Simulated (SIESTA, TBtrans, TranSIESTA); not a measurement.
# Pt(111) with the stacking steps -: electron transport, first of a series, part 2 of 4

Aim: the trend of the conductance over a series that starts from Pt(111) with the stacking steps -. The current runs along the third cell vector; the first and last atoms are layers of the leads.

SIESTA 5.4.2, TranSIESTA 5.4.2 and TBtrans 5.4.2; PBE, numerical atomic orbitals (DZP), PseudoDojo norm-conserving files converted to PSML; Green functions with half-infinite leads (the session's first sound run).

So far. Step 2 (One principal layer of the lead): SIESTA lists orbital radii in bohr. The longest on the lead's atoms, 6.39 bohr, is 3.38 Å, so two such orbitals overlap up to 6.77 Å; the nearest atoms of layers two apart are 9.31 Å apart. The projectors of the pseudopotentials let the Hamiltonian reach a little farther than the overlap. Step 3 (The junction at zero bias, 14 atoms, case reversed …): The open region is not held to a fixed charge; it ends 9.5e-4 electron over neutrality, which is small.

## Step 4: T(E) at 0 V, 14 atoms, case reversed stacking steps 1

This step: PBE, numerical atomic orbitals (DZP), PseudoDojo norm-conserving files converted to PSML; open system by non-equilibrium Green functions (TBtrans 5.4.2).

With the Hamiltonian fixed, the transmission follows on an energy grid along the real axis; no further self-consistency is needed.

TBT.fdf

```
TS.Voltage 0 eV
%block TBT.k
  18 0 0 0.0
  0 18 0 0.0
  0 0 1 0.0
%endblock TBT.k
%block TBT.Contour.line
  from -1.02 eV to 1.02 eV
  delta 0.04 eV
  method mid-rule
%endblock TBT.Contour.line
TBT.T.Bulk true
TBT.DOS.Gf true
TBT.T.Eig 0
TBT.Elecs.Eta 0.0001 eV
%include DEV.fdf
```

Command:

```sh
> OMP_NUM_THREADS=1 mpirun -n 4 tbtrans TBT.fdf > s0.tbt0.out
```

The log of the run:

```text
[set-up: chosen lines alone; mixer, timer, moment and ruler lines and repeats of a warning are left out throughout]
                           *  WELCOME TO TBtrans  *
reinit: Reading from file TBT.fdf
reinit: System Label: DEV
tbt: Number of transport k-points = 164
tbt: Electronic temperature (reference)             =  300.0000 K
tbt: No applied bias
tbt:           >> Electrodes <<
tbt: >> Left
tbt:   Chemical shift                               =    0.000000 eV
tbt:   Electronic temperature                       =  300.000000 K
tbt:   Electrode self-energy imaginary Eta          =  0.1000E-03 eV
tbt: >> Right
tbt:   Chemical shift                               =    0.000000 eV
tbt:   Electronic temperature                       =  300.000000 K
tbt:   Electrode self-energy imaginary Eta          =  0.1000E-03 eV
ts:              >> TBtrans contour <<
 Left principal cell is perfect!
 Right principal cell is perfect!
Region (8): [A]-device
  [ 4 -- 11 ]
  [ 1 -- 3 ]
  [ 4 -- 5 ]
  [ 12 -- 14 ]
  [ 10 -- 11 ]
Region (5): [TRI] device region
tbt: [memory] sum of electrode and sparse: 4.878 MB
tbt: Estimated file size of DEV.TBT.nc: 8.592 MB
[...]
Currents (ensure entire Fermi function window):
Left -> Right, V [V] / I [A]:  0.00000     V /  0.00000     A
Left -> Right, V [V] / P [W]:  0.00000     V /  0.00000     W
```

The job ended after 59 s (4 MPI ranks of Arm Neoverse V1, shared host; peak memory 0.18 GiB).

Numbers from this step:

- transmission at the Fermi level: 1.159
- open channels of the lead: 1.717
- conductance: 1.178 G₀
- conductance per area: 1.34e15 S/m²

One spin. Transmission against energy, zero at the Fermi level:

| energy (eV) | transmission |
| --- | --- |
| -1.000 | 1.27 |
| -0.800 | 1.22 |
| -0.600 | 1.33 |
| -0.400 | 1.50 |
| -0.240 | 1.69 |
| -0.200 | 1.63 |
| 0.000 | 1.16 |
| 0.200 | 0.752 |
| 0.400 | 0.563 |
| 0.600 | 0.547 |
| 0.800 | 0.554 |
| 0.960 | 0.669 |
| 1.000 | 0.629 |

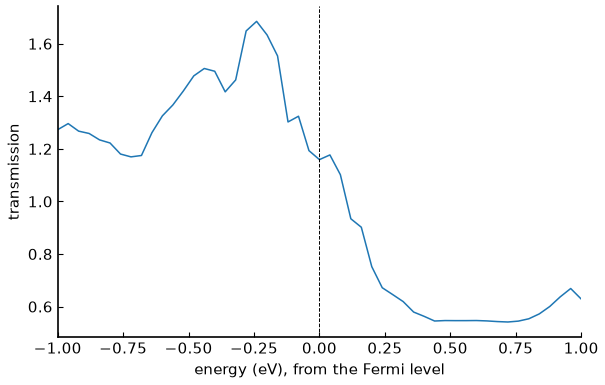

Transmission, plotted against energy.

At the mean Fermi level; k in fractions of b1, b2. Transmission by k, the first 40 of 164 rows:

| k1 | k2 | weight | t |
| --- | --- | --- | --- |
| -0.4444 | -3.24e-18 | 0.006173 | 2.5 |
| -0.3889 | -3.38e-17 | 0.006173 | 2.329 |
| -0.3333 | -8.64e-18 | 0.006173 | 1.899 |
| -0.2778 | -6.44e-18 | 0.006173 | 1.888 |
| -0.2222 | -1.62e-18 | 0.006173 | 1.791 |
| -0.1667 | -4.32e-18 | 0.006173 | 1.554 |
| -0.1111 | -8.09e-19 | 0.006173 | 1.233 |
| -0.05556 | -4.04e-19 | 0.006173 | 1.018 |
| 0 | 0 | 0.003086 | 0.06793 |
| 0.5 | 8.06e-18 | 0.003086 | 0.8207 |
| -0.4444 | 0.05556 | 0.006173 | 0.9851 |
| -0.3889 | 0.05556 | 0.006173 | 0.5938 |
| -0.3333 | 0.05556 | 0.006173 | 2.546 |
| -0.2778 | 0.05556 | 0.006173 | 1.66 |
| -0.2222 | 0.05556 | 0.006173 | 1.478 |
| -0.1667 | 0.05556 | 0.006173 | 0.6321 |
| -0.1111 | 0.05556 | 0.006173 | 0.8955 |
| -0.05556 | 0.05556 | 0.006173 | 0.9184 |
| 0 | 0.05556 | 0.006173 | 1.018 |
| 0.05556 | 0.05556 | 0.006173 | 1.018 |
| 0.1111 | 0.05556 | 0.006173 | 0.9184 |
| 0.1667 | 0.05556 | 0.006173 | 0.8955 |
| 0.2222 | 0.05556 | 0.006173 | 0.6316 |
| 0.2778 | 0.05556 | 0.006173 | 1.478 |
| 0.3333 | 0.05556 | 0.006173 | 1.66 |
| 0.3889 | 0.05556 | 0.006173 | 2.546 |
| 0.4444 | 0.05556 | 0.006173 | 0.59 |
| 0.5 | 0.05556 | 0.006173 | 0.9857 |
| -0.4444 | 0.1111 | 0.006173 | 0.1319 |
| -0.3889 | 0.1111 | 0.006173 | 1.33 |
| -0.3333 | 0.1111 | 0.006173 | 0.9884 |
| -0.2778 | 0.1111 | 0.006173 | 1.426 |
| -0.2222 | 0.1111 | 0.006173 | 0.5038 |
| -0.1667 | 0.1111 | 0.006173 | 0.7727 |
| -0.1111 | 0.1111 | 0.006173 | 0.8541 |
| -0.05556 | 0.1111 | 0.006173 | 0.8955 |
| 0 | 0.1111 | 0.006173 | 1.233 |
| 0.05556 | 0.1111 | 0.006173 | 0.9184 |
| 0.1111 | 0.1111 | 0.006173 | 1.233 |
| 0.1667 | 0.1111 | 0.006173 | 0.8955 |

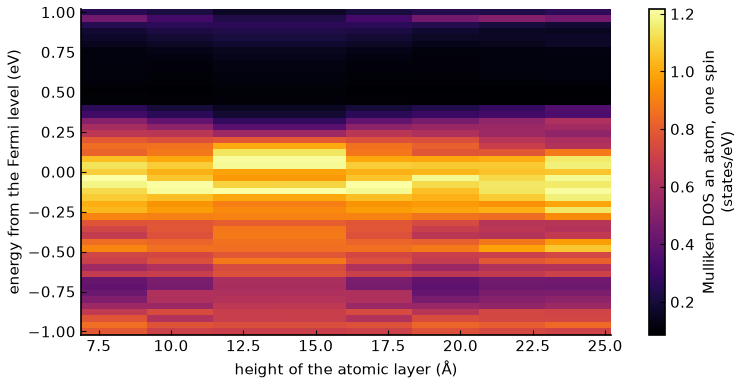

Mulliken DOS an atom, one spin over height of the atomic layer and energy from the Fermi level.

One spin. The open channels of the lead by energy, zero at the Fermi level:

| energy (eV) | open channels of the lead |
| --- | --- |
| -1.000 | 1.68 |
| -0.920 | 1.68 |
| -0.800 | 1.57 |
| -0.720 | 1.52 |
| -0.600 | 1.64 |
| -0.520 | 1.76 |
| -0.400 | 1.85 |
| -0.320 | 1.76 |
| -0.200 | 2.04 |
| -0.120 | 1.94 |
| 0.000 | 1.72 |
| 0.120 | 1.36 |
| 0.200 | 1.14 |
| 0.320 | 1.03 |
| 0.400 | 0.750 |
| 0.480 | 0.583 |
| 0.600 | 0.620 |
| 0.720 | 0.657 |
| 0.800 | 0.694 |
| 0.880 | 0.694 |
| 1.000 | 0.731 |

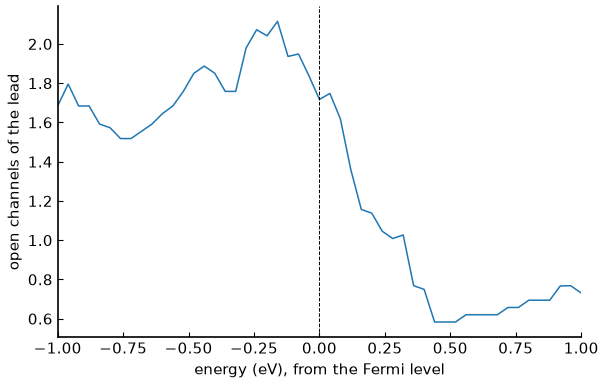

Open channels of the lead against energy.

One spin; device region. Density of states, device against energy, zero at the Fermi level; read off at these points:

| energy (eV) | density of states, device (states/eV) |
| --- | --- |
| -1.000 | 5.78 |
| -0.960 | 6.36 |
| -0.880 | 5.61 |
| -0.760 | 4.24 |
| -0.640 | 5.63 |
| -0.520 | 5.86 |
| -0.480 | 7.27 |
| -0.400 | 5.92 |
| -0.280 | 7.18 |
| -0.160 | 8.44 |
| -0.120 | 9.34 |
| -0.040 | 8.79 |
| 0.000 | 8.23 |
| 0.040 | 9.01 |
| 0.160 | 6.72 |
| 0.280 | 4.08 |
| 0.400 | 1.83 |
| 0.520 | 0.740 |
| 0.640 | 0.905 |
| 0.760 | 1.03 |
| 0.880 | 1.56 |
| 0.960 | 2.94 |
| 1.000 | 1.71 |

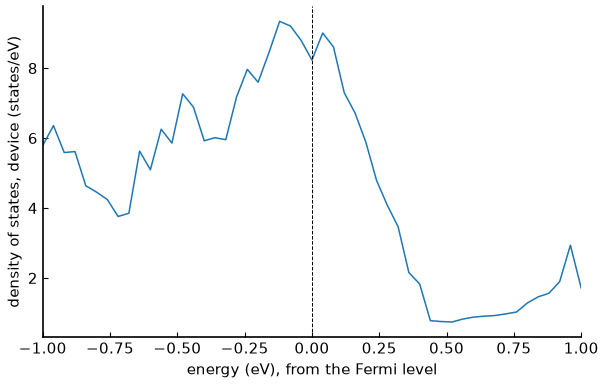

Density of states, device, plotted against energy.

The conductance is 1.18 G0. By hand: With G0 = 2e²/h = 77.48 µS, G = 1.18 × 77.48 µS = 91.2 µS, a resistance of 11.0 kΩ a cell. Per area that is a resistance of 7.5e-4 Ω µm², or 0.247 fΩ m² once the contact resistance of the lead's 1.758 channels (thermal mean) is taken off.

## Step 5: Self-consistent junction, 0 V, 16 atoms, case reversed stacking steps 2

This step: PBE, numerical atomic orbitals (DZP), PseudoDojo norm-conserving files converted to PSML; open system by non-equilibrium Green functions (TranSIESTA 5.4.2).

System of this step: Pt(111) with the stacking steps - -. The cell holds 16 atoms: 16 Pt. Cell: a = 2.807 Å, b = 2.807 Å, c = 36.673 Å, α = 90.0°, β = 90.0°, γ = 60.0°. Regions: left electrode layer, 3 atoms (3 Pt); scattering region, 10 atoms (10 Pt); right electrode layer, 3 atoms (3 Pt). The structure's axis is c.

Changed here: reversed stacking steps 2.

DEV.fdf

```
SystemLabel DEV
NumberOfAtoms 16
NumberOfSpecies 1
%block ChemicalSpeciesLabel
  1 78 Pt
%endblock ChemicalSpeciesLabel
LatticeConstant 1.0 Ang
%block LatticeVectors
  2.807214 0.000000 0.000000
  1.403607 2.431119 0.000000
  0.000000 0.000000 36.673289
%endblock LatticeVectors
AtomicCoordinatesFormat Ang
%block AtomicCoordinatesAndAtomicSpecies
  0.000000 0.000000 1.146040 1
  1.403607 0.810373 3.438121 1
  2.807214 1.620746 5.730201 1
  0.000000 0.000000 8.022282 1
  1.403607 0.810373 10.314363 1
  2.807214 1.620746 12.606443 1
  1.403607 0.810373 14.898524 1
  0.000000 0.000000 17.190604 1
  1.403607 0.810373 19.482685 1
  2.807214 1.620746 21.774765 1
  0.000000 0.000000 24.066846 1
  1.403607 0.810373 26.358927 1
  2.807214 1.620746 28.651007 1
  0.000000 0.000000 30.943088 1
  1.403607 0.810373 33.235168 1
  2.807214 1.620746 35.527249 1
%endblock AtomicCoordinatesAndAtomicSpecies
XC.Functional GGA
XC.Authors PBE
PAO.BasisSize DZP
PAO.EnergyShift 0.01 Ry
PAO.SplitNorm 0.15
Mesh.Cutoff 300 Ry
ElectronicTemperature 300 K
Spin non-polarized
MaxSCFIterations 200
SCF.MustConverge true
SCF.DM.Tolerance 0.002
SCF.H.Tolerance 0.03 eV
TS.SCF.DM.Tolerance 0.0001
TS.SCF.H.Tolerance 2.205e-04 Ry
SCF.Mixer.Method Pulay
SCF.Mixer.Weight 0.05
SCF.Mixer.History 10
WriteMullikenPop 1
%block kgrid.MonkhorstPack
  10 0 0 0.0
  0 10 0 0.0
  0 0 2 0.0
%endblock kgrid.MonkhorstPack
%block TS.Elecs
  Left
  Right
%endblock TS.Elecs
%block TS.Elec.Left
  HS ELEC.TSHS
  DM-init bulk
  chemical-potential Left
  semi-inf-direction -A3
  electrode-position 1
  bulk true
  Eta 0.0001 eV
  Out-of-core true
  tbt.Out-of-core false
%endblock TS.Elec.Left
%block TS.Elec.Right
  HS ELEC.TSHS
  DM-init bulk
  chemical-potential Right
  semi-inf-direction +A3
  electrode-position end -1
  bulk true
  Eta 0.0001 eV
  Out-of-core true
  tbt.Out-of-core false
%endblock TS.Elec.Right
%block TS.ChemPots
  Left
  Right
%endblock TS.ChemPots
%block TS.ChemPot.Left
  mu V/2
  contour.eq
    begin
      C-Left
      T-Left
    end
%endblock TS.ChemPot.Left
%block TS.Contour.C-Left
  part circle
  from -120.0 eV + V/2 to -10 kT + V/2
  points 40
  method g-legendre
%endblock TS.Contour.C-Left
%block TS.Contour.T-Left
  part tail
  from prev to inf
  points 10
  method g-fermi
%endblock TS.Contour.T-Left
%block TS.ChemPot.Right
  mu -V/2
  contour.eq
    begin
      C-Right
      T-Right
    end
%endblock TS.ChemPot.Right
%block TS.Contour.C-Right
  part circle
  from -120.0 eV - V/2 to -10 kT - V/2
  points 40
  method g-legendre
%endblock TS.Contour.C-Right
%block TS.Contour.T-Right
  part tail
  from prev to inf
  points 10
  method g-fermi
%endblock TS.Contour.T-Right
TS.Elecs.Neglect.Principal true
TS.Contours.Eq.Pole 2.5 eV
%block TS.Contours.nEq
  neq
%endblock TS.Contours.nEq
%block TS.Contour.nEq.neq
  part line
  from -|V|/2 - 5 kT to |V|/2 + 5 kT
  delta 0.02 eV
  method mid-rule
%endblock TS.Contour.nEq.neq
Diag.ParallelOverK true
SaveElectrostaticPotential true
DM.UseSaveDM true
SolutionMethod transiesta
TS.Voltage 0 eV
TS.SCF.dQ.Converge false
TS.Contours.nEq.Eta 0.005 eV
```

Command:

```sh
> OMP_NUM_THREADS=1 mpirun -n 4 siesta DEV.fdf > s1.scf0.out
```

The log of the run:

```text
[...]
initatomlists: Number of atoms, orbitals, and projectors:     16   304   512
siesta: k-grid: Number of k-points = 116
ts: Voltage                                         =    0.0000 Volts
Attempting to read DM, EDM from TSDE file... Failed...
Attempting to read DM from file... Failed...
InitMesh: MESH = 30 x 30 x 384 = 345600
[...]
iscf     Eharris(eV)        E_KS(eV)     FreeEng(eV)     dDmax    Ef(eV) dHmax(eV)
[...]
ts-scf:   18   -64201.405382   -64201.374470   -64201.374470  0.000713 -3.292172  0.011464
[...]
ts-scf:   20   -64201.392104   -64201.391450   -64201.391450  0.000074 -3.292172  0.005069
ts-q:   179.522    53.522     0.478    53.522     0.478  0.110E-02
ts-scf:   21   -64201.396181   -64201.393820   -64201.393820  0.000089 -3.292172  0.002626
[...]
SCF Convergence by DM+H criterion
max |DM_out - DM_in|         :     0.0000886385
max |H_out - H_in|      (eV) :     0.0026262076
     Q(TS) - Q(dev)          :     0.0010959965
SCF cycle converged after 21 iterations
Total charge                  [Q]  :    288.00110
Excess charge                [dQ]  :  1.09600E-03
siesta:         Total =  -56839.572374
siesta:         Fermi =      -3.292172
Job completed
```

Wall time 3.1 min (4 MPI ranks); peak memory 0.91 GiB.

The open region is not held to a fixed charge; it ends 0.0011 electron over neutrality, which is small.

## Step 6: T(E) at 0 V, 16 atoms, case reversed stacking steps 2

This step: PBE, numerical atomic orbitals (DZP), PseudoDojo norm-conserving files converted to PSML; open system by non-equilibrium Green functions (TBtrans 5.4.2).

TBT.fdf is that of step 4.

Command:

```sh
> OMP_NUM_THREADS=1 mpirun -n 4 tbtrans TBT.fdf > s1.tbt0.out
```

The log of the run:

```text
[set-up: chosen lines alone; mixer, timer, moment and ruler lines and repeats of a warning are left out throughout]
                           *  WELCOME TO TBtrans  *
reinit: Reading from file TBT.fdf
reinit: System Label: DEV
tbt: Number of transport k-points = 164
tbt: Electronic temperature (reference)             =  300.0000 K
tbt: No applied bias
tbt:           >> Electrodes <<
tbt: >> Left
tbt:   Chemical shift                               =    0.000000 eV
tbt:   Electronic temperature                       =  300.000000 K
[...]
tbt:   Electronic temperature                       =  300.000000 K
tbt:   Electrode self-energy imaginary Eta          =  0.1000E-03 eV
ts:              >> TBtrans contour <<
 Left principal cell is perfect!
 Right principal cell is perfect!
Region (10): [A]-device
  [ 4 -- 13 ]
  [ 1 -- 3 ]
  [ 4 -- 5 ]
  [ 14 -- 16 ]
  [ 12 -- 13 ]
Region (6): [TRI] device region
tbt: [memory] sum of electrode and sparse: 5.430 MB
tbt: Estimated file size of DEV.TBT.nc: 9.805 MB
[...]
Currents (ensure entire Fermi function window):
Left -> Right, V [V] / I [A]:  0.00000     V /  0.00000     A
Left -> Right, V [V] / P [W]:  0.00000     V /  0.00000     W
```

The job ended after 60 s (4 MPI ranks; peak memory 0.18 GiB).

One spin. Table of transmission by energy, zero at the Fermi level:

| energy (eV) | transmission |
| --- | --- |
| -1.000 | 1.29 |
| -0.920 | 1.25 |
| -0.800 | 1.23 |
| -0.720 | 1.29 |
| -0.600 | 1.36 |
| -0.520 | 1.48 |
| -0.400 | 1.59 |
| -0.320 | 1.56 |
| -0.280 | 1.71 |
| -0.200 | 1.64 |
| -0.120 | 1.38 |
| 0.000 | 1.15 |
| 0.120 | 0.990 |
| 0.200 | 0.819 |
| 0.320 | 0.674 |
| 0.400 | 0.585 |
| 0.480 | 0.548 |
| 0.600 | 0.558 |
| 0.720 | 0.580 |
| 0.800 | 0.596 |
| 0.880 | 0.615 |
| 1.000 | 0.640 |

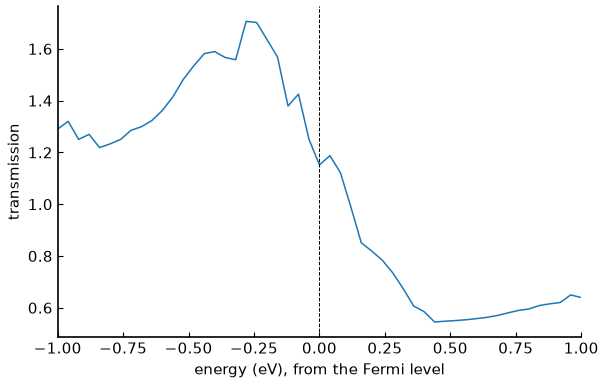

Transmission, plotted against energy.

The conductance is 1.20 G0, 2.0 % over that of the case reversed stacking steps 1. Per area that is a resistance of 7.3e-4 Ω µm², or 0.232 fΩ m² once the contact resistance of the lead's 1.758 channels (thermal mean) is taken off.

## Step 7: Self-consistent junction, 0 V, 15 atoms, case reversed stacking steps 3

This step: PBE, numerical atomic orbitals (DZP), PseudoDojo norm-conserving files converted to PSML; open system by non-equilibrium Green functions (TranSIESTA 5.4.2).

System of this step: Pt(111) with the stacking steps - - -. The cell holds 15 atoms: 15 Pt. Its edges and angles: a = 2.807 Å, b = 2.807 Å, c = 34.381 Å, α = 90.0°, β = 90.0°, γ = 60.0°. Regions: left electrode layer, 3 atoms (3 Pt); scattering region, 9 atoms (9 Pt); right electrode layer, 3 atoms (3 Pt). The structure's axis is c.

Changed here: reversed stacking steps 3.

Edit DEV.fdf of step 5 so:

```diff
@@ -1,3 +1,3 @@
 SystemLabel DEV
-NumberOfAtoms 16
+NumberOfAtoms 15
 NumberOfSpecies 1
@@ -10,3 +10,3 @@
   1.403607 2.431119 0.000000
-  0.000000 0.000000 36.673289
+  0.000000 0.000000 34.381209
 %endblock LatticeVectors
@@ -22,10 +22,9 @@
   0.000000 0.000000 17.190604 1
-  1.403607 0.810373 19.482685 1
-  2.807214 1.620746 21.774765 1
-  0.000000 0.000000 24.066846 1
-  1.403607 0.810373 26.358927 1
-  2.807214 1.620746 28.651007 1
-  0.000000 0.000000 30.943088 1
-  1.403607 0.810373 33.235168 1
-  2.807214 1.620746 35.527249 1
+  2.807214 1.620746 19.482685 1
+  0.000000 0.000000 21.774765 1
+  1.403607 0.810373 24.066846 1
+  2.807214 1.620746 26.358927 1
+  0.000000 0.000000 28.651007 1
+  1.403607 0.810373 30.943088 1
+  2.807214 1.620746 33.235168 1
 %endblock AtomicCoordinatesAndAtomicSpecies
```

Command:

```sh
> OMP_NUM_THREADS=1 mpirun -n 4 siesta DEV.fdf > s2.scf0.out
```

The log of the run:

```text
[...]
initatomlists: Number of atoms, orbitals, and projectors:     15   285   480
siesta: k-grid: Number of k-points = 116
ts: Voltage                                         =    0.0000 Volts
Attempting to read DM, EDM from TSDE file... Failed...
Attempting to read DM from file... Failed...
InitMesh: MESH = 30 x 30 x 360 = 324000
[...]
iscf     Eharris(eV)        E_KS(eV)     FreeEng(eV)     dDmax    Ef(eV) dHmax(eV)
[...]
ts-scf:   13   -60648.893626   -60648.895842   -60648.895842  0.000120 -3.304976  0.006608
[...]
ts-scf:   15   -60648.894239   -60648.897990   -60648.897990  0.000131 -3.304976  0.003277
ts-q:   161.522    53.522     0.478    53.522     0.477 -0.818E-04
ts-scf:   16   -60648.892191   -60648.895111   -60648.895111  0.000028 -3.304976  0.001643
[...]
SCF Convergence by DM+H criterion
max |DM_out - DM_in|         :     0.0000276550
max |H_out - H_in|      (eV) :     0.0016430222
     Q(TS) - Q(dev)          :    -0.0000818282
SCF cycle converged after 16 iterations
Total charge                  [Q]  :    269.99992
Excess charge                [dQ]  : -8.18282E-05
siesta:         Total =  -53287.073665
siesta:         Fermi =      -3.304976
Job completed
```

It took 2.3 min on 4 MPI ranks; peak memory 0.89 GiB.

The open region is not held to a fixed charge; it ends 8.2e-5 electron under neutrality, which is small.

## Step 8: T(E) at 0 V, 15 atoms, case reversed stacking steps 3

This step: PBE, numerical atomic orbitals (DZP), PseudoDojo norm-conserving files converted to PSML; open system by non-equilibrium Green functions (TBtrans 5.4.2).

TBT.fdf is that of step 6.

Command:

```sh
> OMP_NUM_THREADS=1 mpirun -n 4 tbtrans TBT.fdf > s2.tbt0.out
```

The log of the run:

```text
[set-up: chosen lines alone; mixer, timer, moment and ruler lines and repeats of a warning are left out throughout]
                           *  WELCOME TO TBtrans  *
reinit: Reading from file TBT.fdf
reinit: System Label: DEV
tbt: Number of transport k-points = 164
tbt: Electronic temperature (reference)             =  300.0000 K
tbt: No applied bias
tbt:           >> Electrodes <<
tbt: >> Left
tbt:   Chemical shift                               =    0.000000 eV
tbt:   Electronic temperature                       =  300.000000 K
[...]
tbt:   Electronic temperature                       =  300.000000 K
tbt:   Electrode self-energy imaginary Eta          =  0.1000E-03 eV
ts:              >> TBtrans contour <<
 Left principal cell is perfect!
 Right principal cell is perfect!
Region (9): [A]-device
  [ 4 -- 12 ]
  [ 1 -- 3 ]
  [ 4 -- 5 ]
  [ 13 -- 15 ]
  [ 11 -- 12 ]
Region (5): [TRI] device region
tbt: [memory] sum of electrode and sparse: 5.154 MB
tbt: Estimated file size of DEV.TBT.nc: 9.199 MB
[...]
Currents (ensure entire Fermi function window):
Left -> Right, V [V] / I [A]:  0.00000     V /  0.00000     A
Left -> Right, V [V] / P [W]:  0.00000     V /  0.00000     W
```

It took 59 s on 4 MPI ranks; peak memory 0.19 GiB.

One spin. The transmission by energy, zero at the Fermi level:

| energy (eV) | transmission |
| --- | --- |
| -1.000 | 1.35 |
| -0.960 | 1.41 |
| -0.920 | 1.34 |
| -0.800 | 1.24 |
| -0.720 | 1.21 |
| -0.600 | 1.26 |
| -0.520 | 1.37 |
| -0.400 | 1.42 |
| -0.320 | 1.38 |
| -0.240 | 1.57 |
| -0.200 | 1.54 |
| -0.120 | 1.38 |
| 0.000 | 1.26 |
| 0.120 | 0.898 |
| 0.200 | 0.732 |
| 0.320 | 0.587 |
| 0.400 | 0.549 |
| 0.480 | 0.549 |
| 0.600 | 0.579 |
| 0.720 | 0.562 |
| 0.800 | 0.572 |
| 0.880 | 0.574 |
| 1.000 | 0.601 |

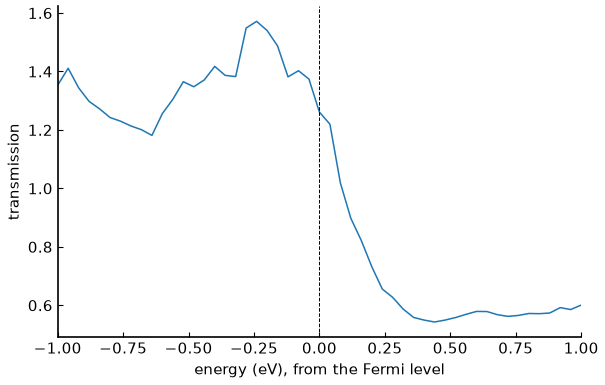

Transmission against energy.

The conductance is 1.26 G0, 7.3 % over that of the case reversed stacking steps 1. Per area that is a resistance of 7.0e-4 Ω µm², or 0.196 fΩ m² once the contact resistance of the lead's 1.758 channels (thermal mean) is taken off.

(Part 2 of 4 ends here.)

[Logs are printed without paths, hosts, clocks, repeated set-up lines and the standing remarks that a program may print on its own settings, such as how far it seeks lower states.]

[Hosts, paths, dates, database ids (printed as entryN), source tags and the programs' standing remarks are cut or masked in the printed files.]

[The hand estimate by Mott's formula is printed only where it lies within 25 % of the full integral.]
